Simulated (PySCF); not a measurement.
# C2H7BNP: runs on many settings

Aim: see how C2H7BNP (`C[B@@H-]([PH3+])C#N`) answers to the choice of functional, basis, grid and SCF options, and what happens with inputs that are wrong on purpose.

The runs use PySCF 2.14.0, with density-fitted response routines of our own; the level of theory stands in each step. All values are computed, except where a source is named. Atoms count from 0, in the outputs and in this text.

## Step 1: Starting geometry

12 atoms, charge 0, multiplicity 1; geometry from: GFN2-xTB.

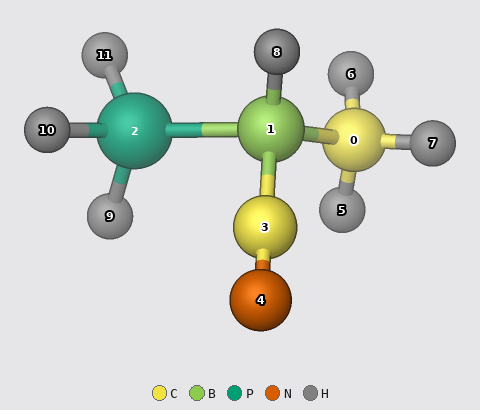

As it starts; carbon yellow, boron green, phosphorus teal, nitrogen orange, hydrogen grey, atoms numbered.

## Step 2: Shielding tensors: HF/pcSseg-1

The job: settings as JSON, then the geometry in Å.

```
{"job": {"kind": "nmr", "xc": "HF", "basis": "pcSseg-1", "pop": true, "scf": {"aux": "def2-qzvpp-jkfit", "damp": 0.2}}, "charge": 0, "multiplicity": 1}
C     -1.241265    -0.926943    -0.083416
B     -0.407546     0.373359     0.440138
P      1.472348    -0.024023     0.169693
C     -0.576941     1.616742    -0.478980
N     -0.697959     2.530888    -1.163714
H     -1.032658    -1.164603    -1.127544
H     -1.022338    -1.817885     0.506080
H     -2.312101    -0.752609    -0.007781
H     -0.546796     0.648724     1.592073
H      1.861785    -0.328602    -1.120144
H      2.428692     0.936916     0.437561
H      2.075978    -1.092649     0.810006
```

With the program's defaults for keys left out, this is: GIAO HF/pcSseg-1 NMR shielding, non-relativistic, gas phase.

Command:

```sh
$ OMP_NUM_THREADS=1 python probes_run.py task.json out
```

This one command runs all jobs of the session in turn.

The program printed:

```text
damping 0.20 in the first 6 cycles
final grid: 94152 points
cycle   1  E = -499.5266848812  dE =  7.240e-01  |g| = 5.095e-01  |ddm| = 2.885e+00
cycle   2  E = -499.6047697620  dE = -7.808e-02  |g| = 2.713e-01  |ddm| = 5.982e-01
cycle   3  E = -499.6198596900  dE = -1.509e-02  |g| = 1.376e-01  |ddm| = 2.727e-01
cycle   4  E = -499.6238116550  dE = -3.952e-03  |g| = 7.958e-02  |ddm| = 1.326e-01
cycle   5  E = -499.6249023403  dE = -1.091e-03  |g| = 4.091e-02  |ddm| = 7.744e-02
cycle   6  E = -499.6250282141  dE = -1.259e-04  |g| = 3.904e-02  |ddm| = 4.951e-02
cycle   7  E = -499.6250742313  dE = -4.602e-05  |g| = 3.572e-02  |ddm| = 4.475e-02
cycle   8  E = -499.6253440893  dE = -2.699e-04  |g| = 1.498e-03  |ddm| = 2.109e-02
cycle   9  E = -499.6253456428  dE = -1.554e-06  |g| = 3.256e-04  |ddm| = 4.553e-03
cycle  10  E = -499.6253457906  dE = -1.478e-07  |g| = 1.276e-04  |ddm| = 8.768e-04
cycle  11  E = -499.6253458156  dE = -2.502e-08  |g| = 4.973e-05  |ddm| = 3.244e-04
cycle  12  E = -499.6253458190  dE = -3.385e-09  |g| = 9.068e-06  |ddm| = 1.614e-04
cycle  13  E = -499.6253458191  dE = -6.673e-11  |g| = 2.019e-06  |ddm| = 2.462e-05
converged SCF energy = -499.6253458191

GIAO shielding tensors (ppm)
atom      isotropic    diamagn.    paramagn.     s11        s22        s33       span
  0 C      192.424     247.486     -55.062    188.354    192.435    196.482      8.128
  1 B      149.556     180.456     -30.900    141.421    149.479    157.769     16.348
  2 P      497.236     964.956    -467.720    460.805    469.642    561.260    100.455
  3 C       53.771     262.065    -208.293    -73.578    -66.334    301.226    374.804
  4 N      -78.025     338.015    -416.040   -268.639   -244.356    278.921    547.560
  5 H       32.264      30.723       1.541     28.141     30.429     38.221     10.080
  6 H       32.375      30.511       1.865     27.633     29.622     39.871     12.238
  7 H       31.291      29.243       2.048     26.530     28.078     39.265     12.735
  8 H       30.323      28.031       2.293     28.021     28.404     34.546      6.525
  9 H       28.572      30.158      -1.586     24.976     25.475     35.265     10.289
 10 H       28.288      29.308      -1.021     24.059     24.709     36.094     12.035
 11 H       28.589      29.503      -0.914     24.296     24.894     36.578     12.281
```

It took 4.2 s on 1 thread of Arm Neoverse V1, shared host; peak memory 0.51 GiB.

The references, computed at this level on geometries of the same kind, shield at (ppm): ¹H TMS 32.15, ¹³C TMS 193.4, ¹⁵N NH3 267.6, ³¹P PH3 619.7, ¹¹B BF3·OEt2 114.5. Their shielding less the atom's gives the shift. The references are single molecules in the gas phase, so shifts against H2O, NH3, PH3, H3PO4 or CFCl3 are not on the usual liquid scales and can be off by tens of ppm. Atoms listed in one row are averaged.

| atoms | environment | σ (ppm) | δ (ppm) |
| --- | --- | --- | --- |
| C3 | nitrile carbon | 53.8 | 139.6 |
| C0 | methyl carbon bonded to B | 192.4 | 1.0 |
| H9, H10, H11 | hydrogen on a phosphorus bonded to B | 28.48 | 3.67 |
| H8 | hydrogen on a boron bonded to 2 C, P | 30.32 | 1.83 |
| H5, H6, H7 | hydrogen on a methyl carbon bonded to B | 31.98 | 0.17 |
| B1 | boron bonded to 2 C, P, H | 149.6 | -35.1 |
| P2 | phosphorus bonded to B, 3 H | 497.2 | 122.4 |
| N4 | nitrile nitrogen | -78.0 | 345.6 |

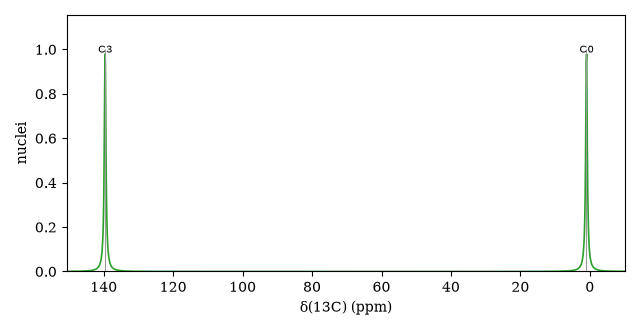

¹³C lines at the computed shifts, without couplings. Lines are broadened to a width of 0.55 ppm (Lorentzian).

The run also stored atomic charges by several schemes (e):

| atoms | Mulliken | IAO | Hirshfeld | ESP fit |
| --- | --- | --- | --- | --- |
| C0 | -0.45 | -0.49 | -0.20 | -0.50 |
| B1 | 0.09 | -0.24 | 0.01 | 0.46 |
| P2 | 0.25 | 0.72 | 0.38 | 0.24 |
| C3 | -0.13 | 0.04 | -0.01 | 0.12 |
| N4 | -0.30 | -0.30 | -0.29 | -0.49 |

IAO charges:

| atom | value (e) |
| --- | --- |
| C0 | -0.49 |
| B1 | -0.24 |
| P2 | 0.72 |
| C3 | 0.04 |
| N4 | -0.30 |
| H5 | 0.11 |
| H6 | 0.11 |
| H7 | 0.14 |
| H8 | -0.01 |
| H9 | -0.02 |
| H10 | -0.02 |
| H11 | -0.03 |

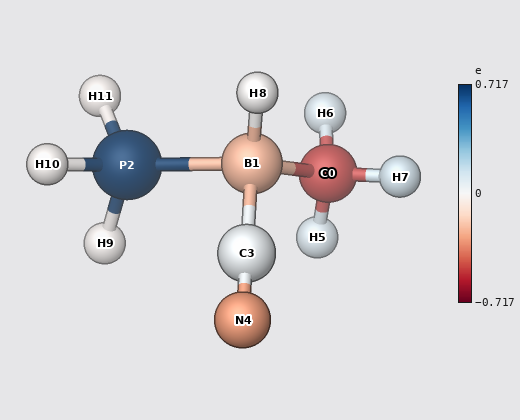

IAO charges, as colours on the atoms.

Mayer bond orders: C0–B1 0.98, B1–P2 0.69, B1–C3 0.80, C3–N4 3.00.

## Step 3: Nuclear shieldings: PW91/6-31G*

The job, as its differences from that of step 2:

```diff
@@ -1,2 +1,2 @@
-{"job": {"kind": "nmr", "xc": "HF", "basis": "pcSseg-1", "pop": true, "scf": {"aux": "def2-qzvpp-jkfit", "damp": 0.2}}, "charge": 0, "multiplicity": 1}
+{"job": {"kind": "nmr", "xc": "PW91", "basis": "6-31G*", "pop": true}, "charge": 0, "multiplicity": 1}
 C     -1.241265    -0.926943    -0.083416
```

Level: GIAO PW91/6-31G* NMR shielding, non-relativistic, gas phase.

The program printed:

```text
coarse grid: 10288 points
cycle   1  E = -501.1976205578  dE =  3.523e-01  |g| = 5.901e-01  |ddm| = 3.264e+00
cycle   2  E = -500.9721366449  dE =  2.255e-01  |g| = 1.054e+00  |ddm| = 2.288e+00
cycle   3  E = -501.2876585725  dE = -3.155e-01  |g| = 2.842e-01  |ddm| = 1.549e+00
cycle   4  E = -501.3039340632  dE = -1.628e-02  |g| = 1.128e-01  |ddm| = 3.026e-01
cycle   5  E = -501.3067961695  dE = -2.862e-03  |g| = 2.610e-02  |ddm| = 1.181e-01
cycle   6  E = -501.3070020778  dE = -2.059e-04  |g| = 5.206e-03  |ddm| = 4.347e-02
cycle   7  E = -501.3070111697  dE = -9.092e-06  |g| = 1.080e-03  |ddm| = 1.007e-02
final grid: 94152 points
cycle   8  E = -501.2423704744  dE = -1.499e-05  |g| = 8.774e-03  |ddm| = 2.785e-02
cycle   9  E = -501.2423424867  dE =  2.799e-05  |g| = 1.311e-02  |ddm| = 2.688e-02
cycle  10  E = -501.2423931027  dE = -5.062e-05  |g| = 1.332e-03  |ddm| = 1.629e-02
cycle  11  E = -501.2423934838  dE = -3.811e-07  |g| = 7.622e-04  |ddm| = 1.934e-03
cycle  12  E = -501.2423936054  dE = -1.216e-07  |g| = 2.156e-04  |ddm| = 6.581e-04
cycle  13  E = -501.2423936170  dE = -1.165e-08  |g| = 1.922e-05  |ddm| = 2.283e-04
cycle  14  E = -501.2423936172  dE = -1.270e-10  |g| = 2.726e-06  |ddm| = 3.408e-05
converged SCF energy = -501.2423936172

GIAO shielding tensors (ppm)
atom      isotropic    diamagn.    paramagn.     s11        s22        s33       span
  0 C      191.276     245.604     -54.328    186.697    192.325    194.805      8.108
  1 B      145.815     192.712     -46.897    136.251    147.450    153.744     17.493
  2 P      498.100     969.022    -470.922    461.242    478.379    554.679     93.437
  3 C       80.197     253.785    -173.588    -28.392    -18.492    287.475    315.868
  4 N      -24.747     342.524    -367.270   -195.488   -167.182    288.431    483.919
  5 H       32.224      30.378       1.846     28.559     30.822     37.290      8.732
  6 H       32.373      29.762       2.611     28.090     30.305     38.724     10.634
  7 H       31.624      28.794       2.830     27.652     28.833     38.388     10.736
  8 H       29.890      28.217       1.673     27.894     28.706     33.071      5.177
  9 H       28.713      30.483      -1.770     25.473     25.850     34.817      9.345
 10 H       28.493      29.423      -0.930     24.711     25.090     35.677     10.966
 11 H       28.700      29.801      -1.101     24.781     25.456     35.863     11.082
```

It took 11 s on 1 thread of Arm Neoverse V1, shared host.

In short: σ C3 80.2, C0 191.3, B1 145.8, P2 498.1, H9 28.64, H8 29.89 ppm (means over like atoms).

## Step 4: Excited states and response: B97-2/aug-pcSseg-1

The job, as its differences from that of step 3:

```diff
@@ -1,2 +1,2 @@
-{"job": {"kind": "nmr", "xc": "PW91", "basis": "6-31G*", "pop": true}, "charge": 0, "multiplicity": 1}
+{"job": {"kind": "uv", "xc": "B97-2", "basis": "aug-pcSseg-1", "nstates": 3, "ntriplets": 5, "tda": true, "grid": 4, "scf": {"guess": "huckel"}}, "charge": 0, "multiplicity": 1}
 C     -1.241265    -0.926943    -0.083416
```

With the program's defaults for keys left out, this is: TDA B97-2/aug-pcSseg-1, vertical, gas phase, core orbitals frozen in the response.

The program printed:

```text
final grid: 252232 points
cycle   1  E = -494.8971410818  dE =  4.087e+00  |g| = 4.126e+00  |ddm| = 1.758e+01
cycle   2  E = -455.9038331096  dE =  3.899e+01  |g| = 9.120e+00  |ddm| = 6.055e+02
cycle   3  E = -499.5039314611  dE = -4.360e+01  |g| = 2.787e+00  |ddm| = 6.070e+02
cycle   4  E = -500.3692637341  dE = -8.653e-01  |g| = 1.666e+00  |ddm| = 5.720e+00
cycle   5  E = -501.1964382457  dE = -8.272e-01  |g| = 6.339e-01  |ddm| = 3.962e+00
cycle   6  E = -501.3006029149  dE = -1.042e-01  |g| = 1.345e-01  |ddm| = 1.054e+00
cycle   7  E = -501.3047633101  dE = -4.160e-03  |g| = 2.636e-02  |ddm| = 3.314e-01
cycle   8  E = -501.3049604956  dE = -1.972e-04  |g| = 7.450e-03  |ddm| = 1.021e-01
cycle   9  E = -501.3049738048  dE = -1.331e-05  |g| = 3.774e-03  |ddm| = 2.481e-02
cycle  10  E = -501.3049773729  dE = -3.568e-06  |g| = 4.301e-04  |ddm| = 7.913e-03
cycle  11  E = -501.3049774193  dE = -4.643e-08  |g| = 1.225e-04  |ddm| = 1.331e-03
cycle  12  E = -501.3049774231  dE = -3.813e-09  |g| = 4.147e-05  |ddm| = 3.210e-04
cycle  13  E = -501.3049774235  dE = -4.119e-10  |g| = 7.718e-06  |ddm| = 8.652e-05
converged SCF energy = -501.3049774235

Static polarisability (au): isotropic 70.403, principal 58.274 72.667 80.268

Singlet excitations
state   eV       nm        f      main configurations
  1   6.4678    191.7   0.00177   H->L+1 0.48, H->L 0.44
  2   6.8016    182.3   0.01547   H->L 0.46, H->L+1 0.38, H-1->L 0.09
  3   6.9153    179.3   0.05568   H-1->L 0.65, H->L+2 0.10

Triplet excitations (Tamm-Dancoff, eV): 5.9253 6.2102 6.6449 6.8139 6.8305
```

Run time: 38 s. Hardware: 1 thread of Arm Neoverse V1, shared host; peak memory 0.76 GiB.

The orbitals next to the gap, with their largest atomic shares:

| orbital | eV | atoms |
| --- | --- | --- |
| HOMO−3 | -9.58 | N4 21 %, C0 21 %, C3 21 % |
| HOMO−2 | -9.10 | N4 57 %, C3 19 %, B1 10 % |
| HOMO−1 | -8.34 | N4 37 %, C3 25 %, P2 11 % |
| HOMO | -8.16 | N4 34 %, C3 22 %, C0 16 % |
| LUMO | -0.71 | H11 28 %, P2 21 %, H9 15 % |
| LUMO+1 | -0.45 | P2 37 %, H11 11 %, H10 11 % |
| LUMO+2 | -0.28 | P2 47 %, H9 18 %, H10 11 % |

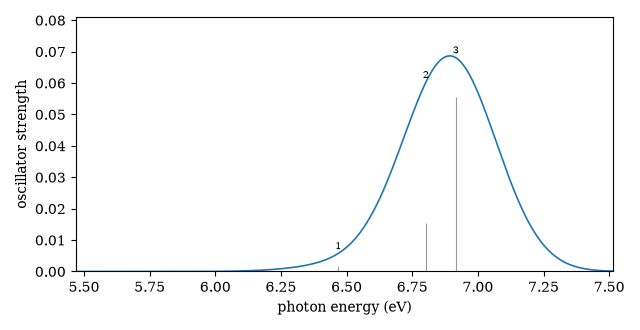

Absorption spectrum from the 3 singlet states computed; above the last one it falls off for lack of states. Lines are broadened to a width of 0.40 eV (Gaussian).

Ground-state properties from the same run:

| property | computed |
| --- | --- |
| dipole moment (D) | 6.43 |
| polarisability (Å³) | 10.43 |
| HOMO–LUMO gap (eV) | 7.45 |
| −ε(HOMO) (eV) | 8.16 |

[end of part 1 of 2]
